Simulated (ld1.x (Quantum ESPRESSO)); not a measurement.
# Pseudopotential generation for barium: ultrasoft, PBE

Aim: build the potential from the settings below, then test how well it stands in for the atom: other configurations, scattering, ghost states and the plane-wave cutoff that it needs.

The numbers are computed with ld1.x (Quantum ESPRESSO) 7.5 (PBE, scalar-relativistic, spin-unpolarised reference atom).

## (1) The atom and the settings

Typed settings, in words:

| Item | Value |
| --- | --- |
| element | barium (Ba, Z = 56) |
| type | ultrasoft |
| frozen core | [Kr] 4d10 |
| valence charge | 10 |
| reference configuration | 5s2 5p6 5d0.5 6s1.5 6p0 |
| partial waves | 5s (bound): rcut 2.45, rcutus 3.15 bohr; 6s (bound): rcut 2.45, rcutus 3.15 bohr; 5p (bound): rcut 2.60, rcutus 3.45 bohr; 6p (bound, empty): rcut 2.60, rcutus 3.45 bohr; 5d (bound): rcut 2.20, rcutus 2.85 bohr; 5d channel at 0.3 Ry: rcut 2.20, rcutus 2.85 bohr |
| local potential | all-electron potential smoothed inside 3.40 bohr (lloc = -1) |
| core correction | a·sin(br)/r model core, default radius (core density twice the valence density) |
| augmentation charge | PSQ, inside the norm-conserving radii |

The nodes and maxima of the atom's own shells, from an earlier all-electron run, set the scale for the radii.

All-electron outer shells of the reference configuration (PBE, scalar-relativistic, ld1.x):

| shell | level (eV) | outermost node (bohr) | outermost maximum (bohr) |
| --- | --- | --- | --- |
| 4p | -180.29 | 0.35 | 0.65 |
| 4d | -88.97 | 0.32 | 0.70 |
| 5s | -32.99 | 0.80 | 1.47 |
| 5p | -18.11 | 0.86 | 1.67 |
| 6s | -2.99 | 1.97 | 4.21 |
| 5d | -1.65 | 1.00 | 2.52 |
| 6p | -1.11 | 2.38 | 5.54 |

## (2) Generating the potential

Ba.in

```
 &input
   title='Ba', zed=56., rel=1, dft='PBE', iswitch=3,
   config='[Xe] 5d0.5 6s1.5 6p0',
   nld=3, rlderiv=3.75, eminld=-4.0, emaxld=5.0, deld=0.02
 /
 &inputp
   pseudotype=3, tm=.true., lloc=-1, rcloc=3.40,
   nlcc=.true.,
   which_augfun='PSQ', rmatch_augfun_nc=.true.,
   file_pseudopw='Ba.UPF', file_wfcaegen='ae.wfc', file_wfcncgen='nc.wfc', file_beta='beta', file_chi='chi', file_wfcusgen='us.wfc'
 /
6
5S  1  0   2.00   0.00  2.45  3.15  0.0
6S  2  0   1.50   0.00  2.45  3.15  0.0
5P  2  1   6.00   0.00  2.60  3.45  0.0
6P  3  1   0.00   0.00  2.60  3.45  0.0
5D  3  2   0.50   0.00  2.20  2.85  0.0
5D  3  2   0.00   0.30  2.20  2.85  0.0
 &test
   configts(1)='5s2 5p6 5d0.5 6s1.5 6p0'
 /
```

The run is started by

```console
$ ld1.x < Ba.in > Ba.out
```

Output in Ba.out (without the banner and most projector matrices):

```text
     Program LD1 v.7.5
     --------------------------- All-electron run ----------------------------

     Ba
     scalar relativistic calculation

     atomic number is 56.00
     dft =PBE   lsd =0 sic =0 latt =0  beta=0.20 tr2=1.0E-14
     Exchange-correlation= PBE
                           (   1   4   3   4   0   0   0)
     mesh =1251 r(mesh) =  99.44933 a.u. xmin = -7.00 dx = 0.01250
     1 Ry =  13.60569312 eV, c = 137.03599908

     n l     nl                  e(Ry)          e(Ha)          e(eV)
     1 0     1S 1( 2.00)     -2738.5356     -1369.2678    -37259.6745
     2 0     2S 1( 2.00)      -432.8072      -216.4036     -5888.6426
     2 1     2P 1( 6.00)      -388.0846      -194.0423     -5280.1596
     3 0     3S 1( 2.00)       -91.3185       -45.6593     -1242.4519
     3 1     3P 1( 6.00)       -76.9829       -38.4915     -1047.4058
     4 0     4S 1( 2.00)       -17.8747        -8.9373      -243.1970
     4 1     4P 1( 6.00)       -13.2513        -6.6256      -180.2931
     3 2     3D 1(10.00)       -56.1686       -28.0843      -764.2130
     5 0     5S 1( 2.00)        -2.4247        -1.2123       -32.9895
     5 1     5P 1( 6.00)        -1.3311        -0.6655       -18.1103
     4 2     4D 1(10.00)        -6.5394        -3.2697       -88.9737
     5 2     5D 1( 0.50)        -0.1213        -0.0607        -1.6510
     6 0     6S 1( 1.50)        -0.2197        -0.1099        -2.9897
     6 1     6P 1( 0.00)        -0.0817        -0.0408        -1.1113

     final scf error:  5.0E-15 reached in  29 iterations

     Etot =  -16271.089625 Ry,   -8135.544812 Ha, -221379.452209 eV

     Ekin =   17177.467519 Ry,    8588.733760 Ha,  233711.351699 eV
     Encl =  -39374.151848 Ry,  -19687.075924 Ha, -535712.627016 eV
     Eh   =    6320.590647 Ry,    3160.295324 Ha,   85996.016700 eV
     Exc  =    -394.995944 Ry,    -197.497972 Ha,   -5374.193592 eV

     normalization and overlap integrals

     s(1S/1S) =  1.000000  <r> =   0.0256  <r2> =    0.0009  r(max) =   0.0164
     s(2S/2S) =  1.000000  <r> =   0.1097  <r2> =    0.0142  r(max) =   0.0930
     s(2P/2P) =  1.000000  <r> =   0.0962  <r2> =    0.0113  r(max) =   0.0742
     s(3S/3S) =  1.000000  <r> =   0.2919  <r2> =    0.0974  r(max) =   0.2657
     s(3P/3P) =  1.000000  <r> =   0.2899  <r2> =    0.0975  r(max) =   0.2591
     s(4S/4S) =  1.000000  <r> =   0.6739  <r2> =    0.5124  r(max) =   0.6217
     s(4P/4P) =  1.000000  <r> =   0.7155  <r2> =    0.5822  r(max) =   0.6535
     s(3D/3D) =  1.000000  <r> =   0.2666  <r2> =    0.0839  r(max) =   0.2148
     s(5S/5S) =  1.000000  <r> =   1.6415  <r2> =    3.0307  r(max) =   1.4728
     s(5P/5P) =  1.000000  <r> =   1.9279  <r2> =    4.2241  r(max) =   1.6689
     s(4D/4D) =  1.000000  <r> =   0.8003  <r2> =    0.7442  r(max) =   0.6957
     s(5D/5D) =  1.000000  <r> =   3.7310  <r2> =   17.2849  r(max) =   2.5210
     s(6S/6S) =  1.000000  <r> =   4.8968  <r2> =   27.1885  r(max) =   4.2087
     s(6P/6P) =  1.000000  <r> =   6.7125  <r2> =   51.5606  r(max) =   5.5409

     ------------------------ End of All-electron run ------------------------

     --------------------- Generating US pseudopotential ---------------------

      Generating local potential from pseudized AE potential:
      Matching radius rcloc =   3.4000

      Local pseudo, rcloc= 3.403 Estimated cut-off energy=     2.14 Ry

      Computing core charge for nlcc:

       r > 1.19 : true rho core
       r < 1.19 : rho core = a sin(br)/r    a=  12.73  b=   2.28

      Integrated core pseudo-charge :   8.44
      Wfc-us  5S rcutus= 3.157  Estimated cut-off energy=     5.80 Ry
      Wfc-us  6S rcutus= 3.157  Estimated cut-off energy=    11.80 Ry
      Wfc-us  5P rcutus= 3.489  Estimated cut-off energy=     7.18 Ry
      Wfc-us  6P rcutus= 3.489  Estimated cut-off energy=    13.46 Ry
      Wfc-us  5D rcutus= 2.857  Estimated cut-off energy=    13.73 Ry
      Wfc-us  5D rcutus= 2.857  Estimated cut-off energy=    14.86 Ry

     Q pseudized with Bessel functions
     Expected ecutrho=      77.6866 due to l1=  2   l2=  2

     ------------------- End of pseudopotential generation -------------------

     [... the all-electron block is printed once more ...]


     Computing logarithmic derivative in   3.73750
     Computing logarithmic derivative in   3.73750
     Computing the partial wave expansion
     R is outside the sphere for l=    0 j= 0.00
     R is outside the sphere for l=    0 j= 0.00
     R is outside the sphere for l=    1 j= 0.00
     R is outside the sphere for l=    1 j= 0.00
     R is outside the sphere for l=    2 j= 0.00
     R is outside the sphere for l=    2 j= 0.00

     ---------------------- Testing the pseudopotential ----------------------

     Ba
     scalar relativistic calculation

     atomic number is 56.00   valence charge is 10.00
     dft =PBE   lsd =0 sic =0 latt =0  beta=0.20 tr2=1.0E-14
     mesh =1251 r(mesh) =  99.44933 xmin = -7.00 dx = 0.01250

     n l     nl             e AE (Ry)        e PS (Ry)    De AE-PS (Ry)
     1 0     5S   1( 2.00)       -2.42468       -2.42467       -0.00001
     2 1     5P   1( 6.00)       -1.33108       -1.33107       -0.00001
     3 2     5D   1( 0.50)       -0.12135       -0.12134       -0.00000
     2 0     6S   1( 1.50)       -0.21974       -0.21974       -0.00000
     3 1     6P   1( 0.00)       -0.08168       -0.08168        0.00000

     eps = 2.0E-16  iter =  6

     Etot =  -16271.089625 Ry,   -8135.544812 Ha, -221379.452209 eV
     Etotps =   -65.222266 Ry,     -32.611133 Ha,    -887.394129 eV

     Ekin =       9.158120 Ry,       4.579060 Ha,     124.602568 eV
     Encl =     -90.101441 Ry,     -45.050721 Ha,   -1225.892557 eV
     Ehrt =      40.055234 Ry,      20.027617 Ha,     544.979222 eV
     Ecxc =     -22.535855 Ry,     -11.267928 Ha,    -306.615931 eV
     (Ecc =     -13.541054 Ry,      -6.770527 Ha,    -184.235427 eV)
     Epseu=      -1.798323 Ry,      -0.899161 Ha,     -24.467431 eV

     ---------------------- End of pseudopotential test ----------------------
```

Run time: 2.3 s. Hardware: 1 thread of Neoverse-V1, shared host. This counts the later configuration tests of the new file too.

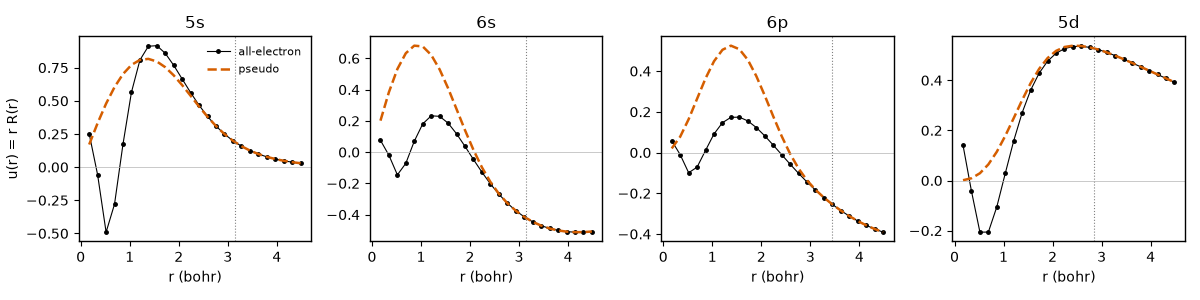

All-electron and pseudo partial waves (5s, 6s, 6p, 5d), with the matching radii dotted. The curves join 26 sampled radii, too few to resolve the innermost nodes.

## (3) Configuration tests

Ba.test.in

```
 &input
   title='Ba', zed=56., rel=1, dft='PBE', iswitch=2,
   config='[Xe] 5d0.5 6s1.5 6p0'
 /
 &test
   file_pseudo='Ba.UPF', nconf=8,
   configts(1)='5s2 5p6 5d0.5 6s1.5 6p0',
   configts(2)='5s2 5p6 5d0 6s2 6p0',
   configts(3)='5s2 5p6 5d0 6s1 6p0',
   configts(4)='5s2 5p6 5d0 6s0 6p0',
   configts(5)='5s2 5p5 5d0 6s2 6p0',
   configts(6)='5s2 5p6 5d0 6s1.5 6p0',
   configts(7)='5s1 5p6 5d0 6s2 6p0',
   configts(8)='5s2 5p6 5d1 6s1 6p0'
 /
```

The run is started by

```console
$ ld1.x < Ba.test.in > Ba.test.out
```

Ba.test.out, the pseudopotential blocks, each with the warnings that came before it:

```text
     ---------------------- Testing the pseudopotential ----------------------

     Ba
     scalar relativistic calculation

     atomic number is 56.00   valence charge is 10.00
     dft =PBE   lsd =0 sic =0 latt =0  beta=0.20 tr2=1.0E-14
     mesh =1251 r(mesh) =  99.44933 xmin = -7.00 dx = 0.01250

     n l     nl             e AE (Ry)        e PS (Ry)    De AE-PS (Ry)
     1 0     5S   1( 2.00)       -2.42468       -2.42467       -0.00001
     2 1     5P   1( 6.00)       -1.33108       -1.33107       -0.00001
     3 2     5D   1( 0.50)       -0.12135       -0.12134       -0.00000
     2 0     6S   1( 1.50)       -0.21974       -0.21974       -0.00000
     3 1     6P   1( 0.00)       -0.08168       -0.08168        0.00000

     eps = 2.1E-16  iter =  6

     Etot =  -16271.089625 Ry,   -8135.544812 Ha, -221379.452209 eV
     Etotps =   -65.222266 Ry,     -32.611133 Ha,    -887.394129 eV

     Ekin =       9.158120 Ry,       4.579060 Ha,     124.602568 eV
     Encl =     -90.101441 Ry,     -45.050721 Ha,   -1225.892557 eV
     Ehrt =      40.055234 Ry,      20.027617 Ha,     544.979222 eV
     Ecxc =     -22.535855 Ry,     -11.267928 Ha,    -306.615931 eV
     (Ecc =     -13.541054 Ry,      -6.770527 Ha,    -184.235427 eV)
     Epseu=      -1.798323 Ry,      -0.899161 Ha,     -24.467431 eV

     ---------------------- End of pseudopotential test ----------------------

     ---------------------- Testing the pseudopotential ----------------------

     Ba
     [...]
     n l     nl             e AE (Ry)        e PS (Ry)    De AE-PS (Ry)
     1 0     5S   1( 2.00)       -2.47501       -2.47405       -0.00096
     2 1     5P   1( 6.00)       -1.37708       -1.37726        0.00018
     3 2     5D   1( 0.00)       -0.14835       -0.14881        0.00046
     2 0     6S   1( 2.00)       -0.23738       -0.23723       -0.00015
     3 1     6P   1( 0.00)       -0.09137       -0.09371        0.00234

     eps = 5.9E-15  iter = 14

     Etot =  -16271.136493 Ry,   -8135.568246 Ha, -221380.089881 eV
     Etotps =   -65.269069 Ry,     -32.634535 Ha,    -888.030928 eV
     dEtot_ae =      -0.046868 Ry
     dEtot_ps =      -0.046804 Ry,   Delta E=      -0.000064 Ry

     [...]
     ---------------------- End of pseudopotential test ----------------------

     ---------------------- Testing the pseudopotential ----------------------

     Ba
     [...]
     n l     nl             e AE (Ry)        e PS (Ry)    De AE-PS (Ry)
     1 0     5S   1( 2.00)       -2.89147       -2.88915       -0.00231
     2 1     5P   1( 6.00)       -1.79045       -1.78919       -0.00126
     3 2     5D   1( 0.00)       -0.51980       -0.51961       -0.00020
     2 0     6S   1( 1.00)       -0.55743       -0.55712       -0.00032
     3 1     6P   1( 0.00)       -0.36654       -0.36977        0.00324

     eps = 4.0E-16  iter = 12

     Etot =  -16270.742401 Ry,   -8135.371201 Ha, -221374.727994 eV
     Etotps =   -64.875162 Ry,     -32.437581 Ha,    -882.671547 eV
     dEtot_ae =       0.347223 Ry
     dEtot_ps =       0.347103 Ry,   Delta E=       0.000120 Ry

     [...]
     ---------------------- End of pseudopotential test ----------------------

     Warning: n=1, l=0 expected 0 nodes, found 1
     ---------------------- Testing the pseudopotential ----------------------

     Ba
     [...]
     n l     nl             e AE (Ry)        e PS (Ry)    De AE-PS (Ry)
     1 0     5S   1( 2.00)       -3.37958       -3.37551       -0.00407
     2 1     5P   1( 6.00)       -2.27161       -2.26840       -0.00321
     3 2     5D   1( 0.00)       -0.94884       -0.94747       -0.00137
     2 0     6S   1( 0.00)       -0.90720       -0.90680       -0.00039
     3 1     6P   1( 0.00)       -0.65975       -0.66656        0.00681  !

     eps = 4.0E-15  iter = 11

     Etot =  -16270.008742 Ry,   -8135.004371 Ha, -221364.746053 eV
     Etotps =   -64.141802 Ry,     -32.070901 Ha,    -872.693679 eV
     dEtot_ae =       1.080883 Ry
     dEtot_ps =       1.080463 Ry,   Delta E=       0.000419 Ry

     [...]
     ---------------------- End of pseudopotential test ----------------------
```

4 tests gave no usable energy difference (5s2 5p5 5d0 6s2 6p0; 5s2 5p6 5d0 6s1.5 6p0; 5s1 5p6 5d0 6s2 6p0; 5s2 5p6 5d1 6s1 6p0); the test run stopped with "negative rho".

The tests as a table, with energies relative to 5s2 5p6 5d0.5 6s1.5 6p0. A star marks tests that logged a warning. The frozen-core shift comes from a second all-electron run, not shown, with the core orbitals held at their reference shape; it is that run's ΔE less the relaxed one.

| valence configuration | charge | ΔE all-electron (eV) | error AE − PS (meV) | frozen-core shift (meV) |
| --- | --- | --- | --- | --- |
| 5s2 5p6 5d0 6s2 6p0 | 0 | -0.638 | -0.9 | -1.1 |
| 5s2 5p6 5d0 6s1 6p0 | +1 | 4.724 | +1.6 | -0.6 |
| 5s2 5p6 5d0 6s0 6p0 * | +2 | 14.706 | +5.7 | +0.4 |

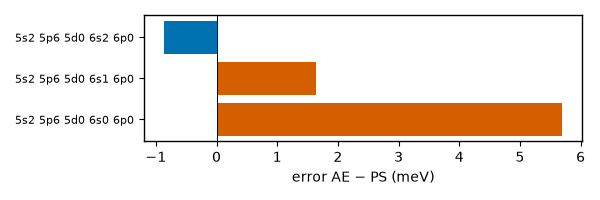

Error of the potential in each test configuration.

## (4) Scattering by logarithmic derivatives

Taken from the files of the generation run. The phase is arctan(r·u′/u) with u = r·R, unwrapped, with energies in Ry. A pole is an energy at which the radial function vanishes at the test radius. The pseudo phase is shifted by a multiple of π to meet the all-electron one at the reference energy. Levels narrower than the energy grid can be missing from the poles. Left out: s, p, where the overlap operator is not positive , so their phases aren't trusted. The last column is the largest difference on the grid between −1 and +1 Ry.

```tsv
channel	radius (bohr)	reference (Ry)	poles AE	poles PS	window around the reference with phases within 0.05 rad (Ry)	largest difference near zero (rad)
d	3.74	-0.12	0.34, 3.74	0.34, 3.74	the whole range	0.000
```

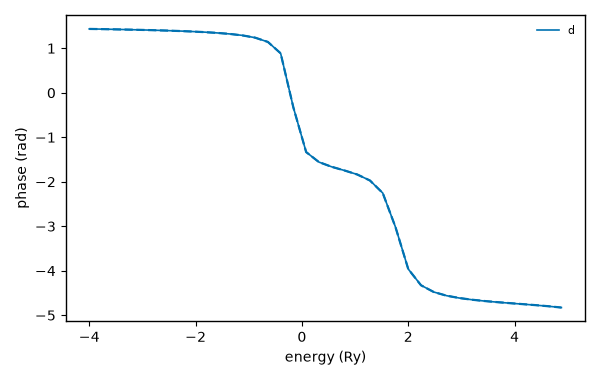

All-electron (solid) and pseudo (dashed) phases against energy.

## (5) Plane-wave convergence, by spherical Bessel functions

A separate test, outside the generator: the pseudo-atom's Hamiltonian at the reference potential is diagonalised in spherical Bessel functions j_l(qr) that vanish at 20 bohr, with q² up to the cutoff.

No cutoffs are read. The overlap operator is not positive in s, p (lowest eigenvalue -0.141), so the test is not defined there. The ghost test is not conclusive.

## (6) What came out

```
                                                quantity                                                                              value
                                                 cutoffs                                                                     not determined
                                            bound ghosts                                                                     not determined
                            largest test error (AE − PS)  +5.7 meV, for 5s2 5p6 5d0 6s0 6p0 (this test logged a warning) (4 tests unsolved)
largest phase difference near zero energy, channels read                                                                          0.000 rad
         lowest eigenvalue of the overlap (Bessel basis)                                                                         -0.141 (s)
               density cutoff estimated by the generator                                                                              78 Ry
```

What this shows: The overlap operator is not positive definite in s, p, so a plane-wave run would break down once the basis is large enough. The worst unpolarised test, 5s2 5p6 5d0 6s0 6p0, is off by 5.7 meV on 14.7 eV; by total energies transferability rates as good where solved. Freezing the core alone would shift it much less, so the error comes from the pseudisation. The test run broke off, so later configurations gave nothing; the verdict rests on few tests. No cutoffs are read. Ghosts could not be judged. Near zero energy the phases of the channels with partial waves that could be evaluated agree within 0.001 rad. All of this concerns the isolated atom, not yet a solid.
